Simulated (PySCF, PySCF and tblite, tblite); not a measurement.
**C6H9Cl2+: a path driven as rotation about a bond, and NMR exchange**

How fast is rotation about a bond in C6H9Cl2+ (`C[CH+]/C=C/CC(Cl)Cl`), and when do the exchanging lines merge?

Computed with tblite 0.8.0 (tight binding) and PySCF 2.14.0 (DFT, with response routines of our own); each step states its level. Atoms count from 0 throughout.

### 1 The starting structure

17 atoms, charge 1, multiplicity 1; geometry from: force field or distance geometry start.

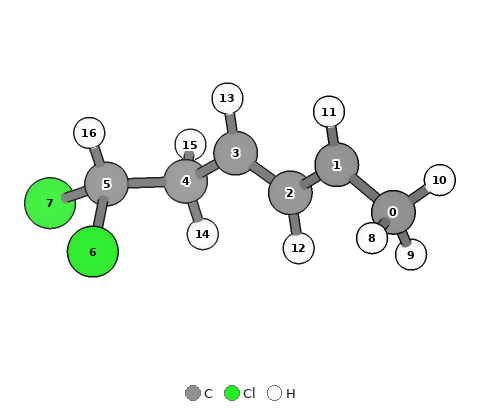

The starting geometry (carbon grey, chlorine green, hydrogen white), atoms numbered.

### 2 GFN2-xTB relaxation, start minimum

What the job is given:

```
{"job": {"xc": "GFN2-xTB", "basis": "xTB", "kind": "relax"}, "charge": 1, "multiplicity": 1}
C      3.195500     0.135400     0.273000
C      1.945800    -0.050700    -0.543100
C      0.692600    -0.273800     0.115700
C     -0.466800    -0.359000    -0.579200
C     -1.809000    -0.598300     0.087200
C     -2.805700     0.549000    -0.151000
Cl    -2.301900     2.036600     0.706300
Cl    -4.420400     0.077400     0.421000
H      3.361400     1.200400     0.457100
H      3.128600    -0.380100     1.241300
H      4.047500    -0.258600    -0.271600
H      1.997300     0.069800    -1.607800
H      0.679300    -0.346400     1.208300
H     -0.455900    -0.291200    -1.659200
H     -1.692800    -0.777200     1.156800
H     -2.217700    -1.519600    -0.338700
H     -2.884600     0.798200    -1.208200
```

The run is started by

```bash
$ OMP_NUM_THREADS=1 python ens_run.py task.json out
```

The driver reads the study from task.json and runs its stages one after another.

What it wrote:

```text
step      E/eV     max force
  0    -708.16369    2.572
  1    -708.30014    0.842
  2    -708.32822    0.586
  3    -708.35463    0.234
  4    -708.36086    0.177
  5    -708.36765    0.191
  6    -708.37169    0.136
  7    -708.37446    0.113
  8    -708.37612    0.101
  9    -708.37759    0.091
 10    -708.37896    0.092
 11    -708.38027    0.088
 12    -708.38141    0.085
 13    -708.38252    0.078
 14    -708.38369    0.088
 15    -708.38487    0.097
 16    -708.38590    0.077
 17    -708.38686    0.078
 18    -708.38789    0.079
 19    -708.38901    0.102
 20    -708.39015    0.100
 21    -708.39128    0.076
 22    -708.39253    0.086
 23    -708.39404    0.118
 24    -708.39576    0.139
 25    -708.39742    0.144
 26    -708.39894    0.112
 27    -708.40030    0.114
 28    -708.40137    0.108
 29    -708.40223    0.071
 30    -708.40293    0.064
 31    -708.40350    0.072
 32    -708.40397    0.077
 33    -708.40439    0.050
 34    -708.40482    0.049
 35    -708.40528    0.056
 36    -708.40569    0.066
 37    -708.40598    0.045
 38    -708.40623    0.042
 39    -708.40653    0.049
 40    -708.40691    0.079
 41    -708.40735    0.082
 42    -708.40773    0.053
 43    -708.40805    0.049
 44    -708.40836    0.060
 45    -708.40878    0.064
 46    -708.40912    0.045
 47    -708.40933    0.034
 48    -708.40946    0.030
 49    -708.40958    0.033
 50    -708.40974    0.037
 51    -708.40990    0.036
 52    -708.41007    0.033
 53    -708.41026    0.039
 54    -708.41045    0.043
 55    -708.41062    0.029
 56    -708.41074    0.031
 57    -708.41085    0.027
 58    -708.41096    0.031
 59    -708.41108    0.031
 60    -708.41119    0.030
 61    -708.41129    0.028
 62    -708.41141    0.035
 63    -708.41154    0.036
 64    -708.41165    0.024
 65    -708.41172    0.021
 66    -708.41179    0.020
 67    -708.41188    0.023
 68    -708.41196    0.025
 69    -708.41203    0.020
 70    -708.41208    0.017
 71    -708.41214    0.017
 72    -708.41222    0.024
 73    -708.41230    0.027
 74    -708.41238    0.022
 75    -708.41244    0.020
 76    -708.41252    0.024
 77    -708.41260    0.028
 78    -708.41268    0.027
 79    -708.41274    0.023
 80    -708.41280    0.020
 81    -708.41286    0.020
 82    -708.41290    0.019
 83    -708.41293    0.014
 84    -708.41295    0.011
 85    -708.41297    0.011
 86    -708.41298    0.014
 87    -708.41299    0.012
 88    -708.41300    0.007
 89    -708.41301    0.006
 90    -708.41302    0.009
 91    -708.41303    0.011
 92    -708.41304    0.010
 93    -708.41306    0.009
 94    -708.41307    0.012
 95    -708.41310    0.016
 96    -708.41315    0.028
 97    -708.41325    0.040
 98    -708.41357    0.071
 99    -708.40559    0.380
100    -708.41382    0.080
101    -708.41404    0.077
102    -708.40598    0.445
103    -708.41474    0.077
104    -708.41530    0.100
105    -708.40616    0.494
106    -708.41620    0.127
107    -708.41686    0.149
108    -708.40624    0.511
109    -708.41803    0.175
110    -708.41886    0.194
111    -708.40903    0.485
112    -708.42095    0.214
113    -708.42233    0.226
114    -708.41326    0.411
115    -708.42645    0.220
116    -708.42866    0.212
117    -708.43200    0.213
118    -708.43586    0.134
119    -708.43768    0.097
120    -708.44009    0.081
121    -708.44072    0.080
122    -708.44166    0.063
123    -708.44234    0.071
124    -708.44304    0.070
125    -708.44374    0.069
126    -708.44448    0.064
127    -708.44515    0.074
128    -708.44595    0.088
129    -708.44694    0.093
130    -708.44804    0.087
131    -708.44926    0.085
132    -708.45084    0.106
133    -708.45326    0.135
134    -708.45685    0.180
135    -708.46115    0.175
136    -708.46478    0.114
137    -708.46675    0.098
138    -708.46780    0.083
139    -708.46858    0.070
140    -708.46975    0.057
141    -708.47024    0.058
142    -708.47082    0.065
143    -708.47140    0.053
144    -708.47199    0.046
145    -708.47237    0.039
146    -708.47263    0.034
147    -708.47283    0.029
148    -708.47303    0.029
149    -708.47321    0.030
150    -708.47336    0.037
151    -708.47349    0.032
152    -708.47360    0.023
153    -708.47369    0.021
154    -708.47377    0.018
155    -708.47385    0.022
156    -708.47398    0.025
157    -708.47413    0.024
158    -708.47429    0.029
159    -708.47444    0.030
160    -708.47458    0.029
161    -708.47475    0.028
162    -708.47493    0.028
163    -708.47506    0.034
164    -708.47515    0.028
165    -708.47521    0.020
166    -708.47528    0.027
167    -708.47535    0.027
168    -708.47541    0.024
169    -708.47545    0.014
170    -708.47547    0.012
171    -708.47550    0.011
172    -708.47552    0.011
173    -708.47553    0.009
174    -708.47555    0.009
175    -708.47557    0.010
176    -708.47559    0.011
177    -708.47560    0.010
178    -708.47562    0.009
179    -708.47563    0.010
180    -708.47564    0.009
181    -708.47565    0.008
182    -708.47566    0.007
183    -708.47567    0.006
184    -708.47568    0.007
185    -708.47569    0.006
186    -708.47569    0.005
187    -708.47569    0.005
188    -708.47570    0.004
189    -708.47570    0.004
190    -708.47570    0.004
191    -708.47571    0.003
```

Gain 0.312 eV; displacement 0.44 Å root mean square.

### 3 Relaxed scan, rotation

What the job is given:

```
{"job": {"xc": "GFN2-xTB", "basis": "xTB", "coordinate": [["t", [3, 2, 1, 0], 0.25], ["t", [3, 2, 1, 11], 0.25], ["t", [12, 2, 1, 0], 0.25], ["t", [12, 2, 1, 11], 0.25]], "kind": "drive"}, "charge": 1, "multiplicity": 1}
C      3.122833     0.112155     0.345942
C      1.849608     0.186962    -0.351481
C      0.648132    -0.195859     0.181411
C     -0.543495    -0.145503    -0.540650
C     -1.818180    -0.758873    -0.047881
C     -2.832245     0.373900    -0.188630
Cl    -1.692666     1.817491    -0.101299
Cl    -4.037210     0.448840     1.083307
H      3.584186     1.104027     0.368031
H      3.035395    -0.278289     1.355811
H      3.825540    -0.495480    -0.231517
H      1.872315     0.562841    -1.368620
H      0.616628    -0.543072     1.206166
H     -0.491636     0.079030    -1.599961
H     -1.730497    -1.053982     0.998152
H     -2.098300    -1.634800    -0.636856
H     -3.317406     0.432641    -1.163982
```

What it wrote:

```text
point  coordinate     E/eV
  0    -74.000     -708.42267
  1    -59.800     -708.27428
  2    -45.100     -708.06192
  3    -30.000     -707.82482
  4    -14.500     -707.61124
  5      2.500     -707.53188
  6     17.900     -707.77692
  7     33.000     -707.97450
  8     48.000     -708.09454
  9     62.700     -708.22628
 10     77.200     -708.28881
 11     91.800     -708.29061
```

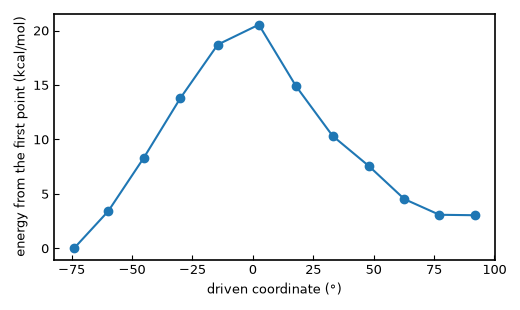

Energy along the scan.

### 4 Nudged elastic band, leg 1

Changed since step 3:

```diff
@@ -1,2 +1,2 @@
-{"job": {"xc": "GFN2-xTB", "basis": "xTB", "coordinate": [["t", [3, 2, 1, 0], 0.25], ["t", [3, 2, 1, 11], 0.25], ["t", [12, 2, 1, 0], 0.25], ["t", [12, 2, 1, 11], 0.25]], "kind": "drive"}, "charge": 1, "multiplicity": 1}
+{"job": {"xc": "GFN2-xTB", "basis": "xTB", "kind": "neb"}, "charge": 1, "multiplicity": 1}
 C      3.122833     0.112155     0.345942
```

What it wrote:

```text
image   E - E0 / eV
  0       0.0000
  1       0.1912
  2       0.9523
  3       0.3698
  4       0.3124
  5       0.2395
  6       0.1798
```

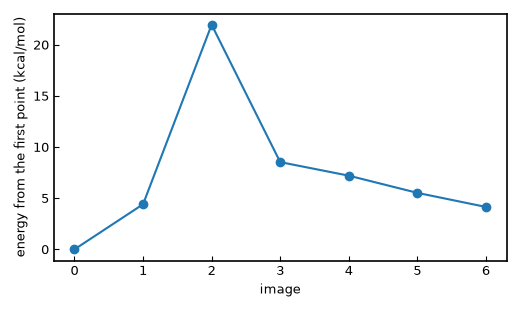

Energy along the band.

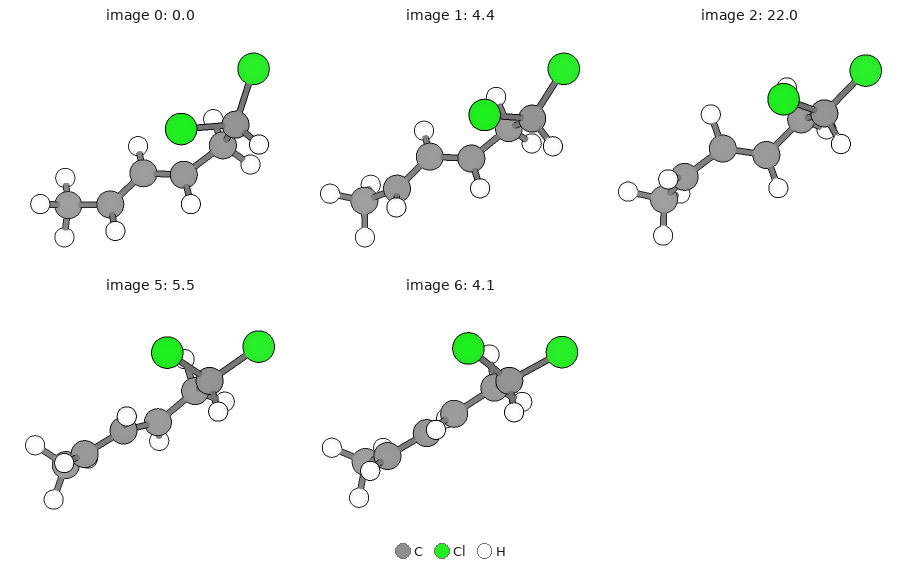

Images along the band, with energies in kcal/mol.

### 5 Saddle search, leg 1

What the job is given:

```
{"job": {"xc": "GFN2-xTB", "basis": "xTB", "kind": "saddle"}, "charge": 1, "multiplicity": 1}
C      3.106742    -0.252283     0.051347
C      1.942477     0.575135    -0.048290
C      0.628880     0.193743     0.335191
C     -0.406675    -0.316167    -0.316386
C     -1.734922    -0.611531     0.291736
C     -2.806334     0.266084    -0.357448
Cl    -2.378131     1.985708    -0.136510
Cl    -4.399233    -0.061730     0.366066
H      3.896859     0.267794     0.609699
H      2.919526    -1.246304     0.450304
H      3.569391    -0.329370    -0.945296
H      2.083303     1.606908    -0.368602
H      0.512378     0.434325     1.401758
H     -0.317334    -0.511542    -1.376270
H     -1.732701    -0.436172     1.367439
H     -1.995929    -1.656865     0.108100
H     -2.888297     0.092269    -1.432837
```

What it wrote:

```text
step      E/eV     max force
  0    -707.52345   0.0617
  1    -707.52742   0.0563
  2    -707.52887   0.0496
  3    -707.53138   0.0530
  4    -707.53539   0.0548
  5    -707.54144   0.1020
  6    -707.53790   0.0148
  7    -707.54165   0.0197
  8    -707.54632   0.0234
  9    -707.55202   0.0266
 10    -707.55881   0.0297
 11    -707.56675   0.0324
 12    -707.57575   0.0366
 13    -707.58582   0.0397
 14    -707.59686   0.0413
 15    -707.60871   0.0438
 16    -707.62125   0.0462
 17    -707.63427   0.0458
 18    -707.65315   0.0520
 19    -707.67265   0.0692
 20    -707.69184   0.1408
 21    -707.68086   0.0528
 22    -707.69217   0.0517
 23    -707.70772   0.0633
 24    -707.72348   0.0514
 25    -707.74575   0.0924
 26    -707.76738   0.0517
 27    -707.79026   0.0738
 28    -707.81090   0.1261
 29    -707.82684   0.1524
 30    -707.83197   0.2392
 31    -707.83791   0.0502
 32    -707.83839   0.0170
 33    -707.83841   0.0180
 34    -707.83842   0.0070
 35    -707.83843   0.0022
lowest wavenumbers (cm-1): -213.8 58.5 94.7 131.8 175.9 187.0
```

Point group C1; 1 imaginary mode, 214i cm⁻¹, carried by H11, H12, C0, C1. It was not shown to link both ends.

The saddle lies 7.3 kcal/mol below the top of the band, so the search moved to another arrangement of the atoms than the band's.

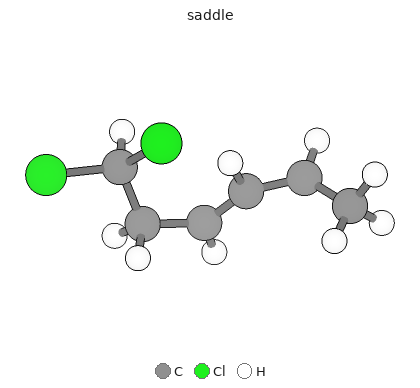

The saddle point.

### 6 Saddle search, leg 1

What the job is given:

```
{"job": {"xc": "GFN2-xTB", "basis": "xTB", "kind": "saddle"}, "charge": 1, "multiplicity": 1}
C      3.092856    -0.249335     0.028752
C      1.937439     0.593414    -0.038367
C      0.627643     0.211054     0.356176
C     -0.395674    -0.335428    -0.284303
C     -1.731151    -0.610149     0.316539
C     -2.791674     0.255022    -0.365963
Cl    -2.370287     1.979524    -0.172292
Cl    -4.397423    -0.060237     0.336118
H      3.902452     0.233542     0.591790
H      2.894787    -1.251518     0.400900
H      3.532052    -0.299933    -0.980567
H      2.080118     1.623327    -0.365039
H      0.498701     0.501390     1.408702
H     -0.287637    -0.579324    -1.332565
H     -1.740215    -0.412845     1.388383
H     -1.997307    -1.656646     0.150752
H     -2.854682     0.058142    -1.439017
```

What it wrote:

```text
step      E/eV     max force
  0    -707.53188   0.1325
  1    -707.55048   0.2052
  2    -707.58519   0.3122
  3    -707.62288   0.4693
  4    -707.65732   0.4641
  5    -707.71920   0.4982
  6    -707.76257   0.3787
  7    -707.79939   0.3675
  8    -707.84583   0.3404
  9    -707.89552   0.3356
 10    -707.94707   0.2727
 11    -708.00468   0.2328
 12    -708.05133   0.2450
 13    -708.09324   0.2613
 14    -708.11399   0.3687
 15    -708.13924   0.3527
 16    -708.16364   0.2652
 17    -708.17888   0.2701
 18    -708.19003   0.2520
 19    -708.20090   0.2516
 20    -708.20910   0.2675
 21    -708.22058   0.1050
 22    -708.22486   0.1010
 23    -708.22727   0.1495
 24    -708.22789   0.1097
 25    -708.22682   0.1104
 26    -708.22803   0.0199
 27    -708.22808   0.0085
 28    -708.22808   0.0014
lowest wavenumbers (cm-1): -100.7 42.6 102.9 104.6 147.4 192.9
```

Point group C1; 1 imaginary mode, 101i cm⁻¹, carried by H13, C2, H12, C3. It was not shown to link both ends.

The saddle lies 16.2 kcal/mol below the top of the band, so the search moved to another arrangement of the atoms than the band's.

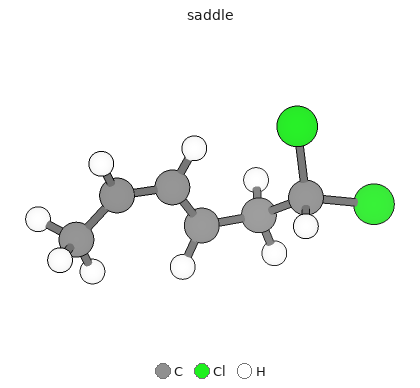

The saddle point.

### 7 Shieldings, start: revPBE/pcSseg-1

What the job is given:

```
{"job": {"kind": "nmr", "xc": "revPBE", "basis": "pcSseg-1", "pop": false}, "charge": 1, "multiplicity": 1}
C      3.122833     0.112155     0.345942
C      1.849608     0.186962    -0.351481
C      0.648132    -0.195859     0.181411
C     -0.543495    -0.145503    -0.540650
C     -1.818180    -0.758873    -0.047881
C     -2.832245     0.373900    -0.188630
Cl    -1.692666     1.817491    -0.101299
Cl    -4.037210     0.448840     1.083307
H      3.584186     1.104027     0.368031
H      3.035395    -0.278289     1.355811
H      3.825540    -0.495480    -0.231517
H      1.872315     0.562841    -1.368620
H      0.616628    -0.543072     1.206166
H     -0.491636     0.079030    -1.599961
H     -1.730497    -1.053982     0.998152
H     -2.098300    -1.634800    -0.636856
H     -3.317406     0.432641    -1.163982
```

What it wrote:

```text
coarse grid: 15344 points
cycle   1  E = -1153.7154241598  dE =  9.555e-01  |g| = 4.969e-01  |ddm| = 3.808e+00
cycle   2  E = -1153.5098788356  dE =  2.055e-01  |g| = 1.007e+00  |ddm| = 1.463e+00
cycle   3  E = -1153.7526525798  dE = -2.428e-01  |g| = 2.881e-01  |ddm| = 1.152e+00
cycle   4  E = -1153.7763852273  dE = -2.373e-02  |g| = 9.977e-02  |ddm| = 3.694e-01
cycle   5  E = -1153.7788493215  dE = -2.464e-03  |g| = 3.587e-02  |ddm| = 1.096e-01
cycle   6  E = -1153.7791564827  dE = -3.072e-04  |g| = 1.092e-02  |ddm| = 4.170e-02
cycle   7  E = -1153.7791916272  dE = -3.514e-05  |g| = 3.484e-03  |ddm| = 1.639e-02
cycle   8  E = -1153.7791941989  dE = -2.572e-06  |g| = 1.412e-03  |ddm| = 4.695e-03
final grid: 139088 points
cycle   9  E = -1153.8332268707  dE = -8.179e-05  |g| = 1.342e-02  |ddm| = 5.425e-02
cycle  10  E = -1153.8331855639  dE =  4.131e-05  |g| = 1.771e-02  |ddm| = 2.620e-02
cycle  11  E = -1153.8332615138  dE = -7.595e-05  |g| = 4.675e-03  |ddm| = 1.896e-02
cycle  12  E = -1153.8332663809  dE = -4.867e-06  |g| = 1.191e-03  |ddm| = 5.841e-03
cycle  13  E = -1153.8332667425  dE = -3.617e-07  |g| = 2.806e-04  |ddm| = 1.264e-03
cycle  14  E = -1153.8332667611  dE = -1.854e-08  |g| = 1.248e-04  |ddm| = 4.086e-04
cycle  15  E = -1153.8332667649  dE = -3.795e-09  |g| = 4.962e-05  |ddm| = 1.522e-04
cycle  16  E = -1153.8332667655  dE = -6.444e-10  |g| = 1.649e-05  |ddm| = 7.198e-05
converged SCF energy = -1153.8332667655

GIAO shielding tensors (ppm)
atom      isotropic    diamagn.    paramagn.     s11        s22        s33       span
  0 C      146.399     248.245    -101.846    116.076    158.846    164.274     48.198
  1 C      -28.977     256.076    -285.053   -148.707    -85.179    146.956    295.663
  2 C       41.443     254.816    -213.374    -49.540     40.884    132.984    182.523
  3 C       18.744     255.205    -236.462    -68.258    -22.609    147.098    215.356
  4 C      126.722     247.581    -120.859     97.361    126.925    155.879     58.517
  5 C       91.636     250.383    -158.746     40.729    112.368    121.812     81.083
  6 Cl     393.833    1147.462    -753.630    124.154    356.973    700.370    576.216
  7 Cl     551.651    1143.251    -591.600    297.034    480.467    877.452    580.418
  8 H       28.289      25.237       3.052     25.456     25.997     33.414      7.958
  9 H       28.671      28.605       0.066     25.124     28.601     32.289      7.165
 10 H       28.260      24.624       3.636     25.131     25.994     33.655      8.524
 11 H       22.833      32.231      -9.398     16.754     23.183     28.561     11.807
 12 H       24.347      33.153      -8.806     20.358     22.978     29.706      9.348
 13 H       23.655      32.986      -9.331     18.609     24.035     28.321      9.712
 14 H       27.514      29.426      -1.912     24.497     28.156     29.890      5.393
 15 H       27.741      28.095      -0.354     25.111     25.319     32.792      7.681
 16 H       24.719      27.498      -2.778     20.058     25.282     28.818      8.760
```

Wall time 62 s (1 thread of Arm Neoverse N1, shared host); peak memory 0.7 GiB.

In short: HOMO -11.46 eV, LUMO -8.82 eV.

### 8 Shieldings, saddle of leg 1: revPBE/pcSseg-1

What the job is given:

```
{"job": {"kind": "nmr", "xc": "revPBE", "basis": "pcSseg-1", "pop": false}, "charge": 1, "multiplicity": 1}
C      2.928178     0.128229     0.359679
C      1.821192     0.425554    -0.528539
C      0.504852     0.060077    -0.298619
C     -0.400616    -0.868840    -0.537552
C     -1.809701    -0.860259    -0.033315
C     -2.441990     0.516875     0.117928
Cl    -1.518228     1.551231     1.283764
Cl    -4.113141     0.371027     0.726941
H      3.442095     1.040875     0.674650
H      2.643570    -0.472820     1.218837
H      3.685032    -0.405658    -0.228460
H      2.030416     1.079925    -1.372445
H      0.093723     0.914341     0.352660
H     -0.118961    -1.740647    -1.113081
H     -1.844241    -1.384578     0.926738
H     -2.438150    -1.424940    -0.725023
H     -2.464031     1.069609    -0.824165
```

What it wrote:

```text
coarse grid: 15344 points
cycle   1  E = -1153.6677375375  dE =  1.017e+00  |g| = 5.226e-01  |ddm| = 3.829e+00
cycle   2  E = -1152.4809029479  dE =  1.187e+00  |g| = 1.752e+00  |ddm| = 2.441e+00
cycle   3  E = -1153.6639398982  dE = -1.183e+00  |g| = 5.094e-01  |ddm| = 2.268e+00
cycle   4  E = -1153.7400139177  dE = -7.607e-02  |g| = 1.179e-01  |ddm| = 7.030e-01
cycle   5  E = -1153.7397382388  dE =  2.757e-04  |g| = 1.243e-01  |ddm| = 2.610e-01
cycle   6  E = -1153.7438011532  dE = -4.063e-03  |g| = 1.721e-02  |ddm| = 1.487e-01
cycle   7  E = -1153.7438948204  dE = -9.367e-05  |g| = 7.641e-03  |ddm| = 2.657e-02
cycle   8  E = -1153.7439093548  dE = -1.453e-05  |g| = 2.180e-03  |ddm| = 8.917e-03
cycle   9  E = -1153.7439101485  dE = -7.937e-07  |g| = 1.212e-03  |ddm| = 3.701e-03
final grid: 139088 points
cycle  10  E = -1153.7973479605  dE = -6.431e-05  |g| = 1.375e-02  |ddm| = 4.940e-02
cycle  11  E = -1153.7972353126  dE =  1.126e-04  |g| = 2.288e-02  |ddm| = 3.539e-02
cycle  12  E = -1153.7973693614  dE = -1.340e-04  |g| = 8.579e-03  |ddm| = 3.467e-02
cycle  13  E = -1153.7973914564  dE = -2.209e-05  |g| = 2.457e-03  |ddm| = 1.378e-02
cycle  14  E = -1153.7973931210  dE = -1.665e-06  |g| = 7.522e-04  |ddm| = 3.245e-03
cycle  15  E = -1153.7973932701  dE = -1.491e-07  |g| = 1.599e-04  |ddm| = 7.715e-04
cycle  16  E = -1153.7973932764  dE = -6.348e-09  |g| = 5.551e-05  |ddm| = 2.349e-04
cycle  17  E = -1153.7973932771  dE = -7.108e-10  |g| = 1.474e-05  |ddm| = 5.299e-05
converged SCF energy = -1153.7973932771

GIAO shielding tensors (ppm)
atom      isotropic    diamagn.    paramagn.     s11        s22        s33       span
  0 C      134.800     251.148    -116.348     94.652    148.951    160.796     66.145
  1 C      -90.824     255.401    -346.225   -257.098   -161.769    146.395    403.492
  2 C       15.749     267.773    -252.023    -34.992     32.512     49.729     84.721
  3 C       61.248     250.804    -189.556    -27.203     61.238    149.709    176.912
  4 C      141.257     248.319    -107.063    128.541    135.489    159.740     31.199
  5 C       85.316     244.006    -158.690     39.168    101.226    115.553     76.385
  6 Cl     486.814    1146.971    -660.158    358.533    484.060    617.848    259.315
  7 Cl     553.148    1142.871    -589.724    246.895    479.701    932.847    685.952
  8 H       27.523      25.067       2.456     25.209     25.446     31.914      6.706
  9 H       27.990      29.886      -1.897     25.349     28.730     29.890      4.541
 10 H       27.892      24.379       3.513     24.693     25.813     33.170      8.478
 11 H       20.168      29.182      -9.014     12.085     22.091     26.330     14.245
 12 H       20.080      28.769      -8.689     10.966     17.480     31.794     20.828
 13 H       25.307      31.536      -6.229     22.730     24.646     28.545      5.815
 14 H       28.432      28.356       0.076     24.919     28.286     32.091      7.172
 15 H       28.497      27.808       0.689     23.423     28.397     33.671     10.248
 16 H       25.211      27.645      -2.434     21.420     25.624     28.589      7.169
```

It took 63 s on 1 thread of Arm Neoverse N1, shared host; peak memory 0.71 GiB.

This run: HOMO -11.00 eV, LUMO -9.27 eV.

(Continued in part 2 of 2.)
